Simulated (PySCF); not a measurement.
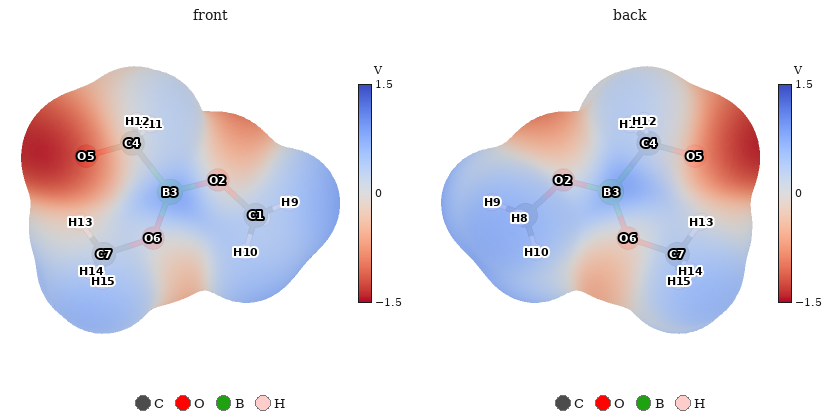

The picture shows: C$_{3}$H$_{8}$BO$_{3}$ (SMILES COB(C[O])OC) (doublet). The electrostatic potential painted on the density surface at 0.001 e/bohr³, seen from the front and from behind; the colour scale runs from red (negative) to blue (positive).

Geometry: GFN2-xTB.

Computed with UKS B3LYP, pcH-1 on B C H O, non-relativistic, mean-field spin-orbit, GIAO (PySCF).

```xyz
15

C     2.3527   -0.7657   -0.2573
O     1.5289    0.3704   -0.0500
B     0.1971    0.3145    0.0238
C    -0.5524    1.7979    0.2594
O    -1.8508    1.7046    0.4156
O    -0.4971   -0.8167   -0.0730
C    -1.8909   -0.9792    0.0077
H     2.5747   -0.8589   -1.3221
H     3.2782   -0.6041    0.2956
H     1.8606   -1.6748    0.0893
H    -0.0245    2.1974    1.1476
H    -0.2535    2.3649   -0.6456
H    -2.3517    0.0019    0.2247
H    -2.2589   -1.3598   -0.9465
H    -2.1167   -1.6845    0.8088
```

Q: Describe the electrostatic potential map.

A: The most negative region (about −1.4 V, or −32 kcal/mol for a unit charge) lies over O5, the most positive (about +0.8 V, or +18 kcal/mol for a unit charge) over C1, B3, H8 and H9. O5 is a likely acceptor of a hydrogen bond.

The PySCF run behind this (15 atoms in its input) took 49 s on one thread of Arm Neoverse V1, with a peak memory of 0.99 GiB. The host was shared, so the time is rough.
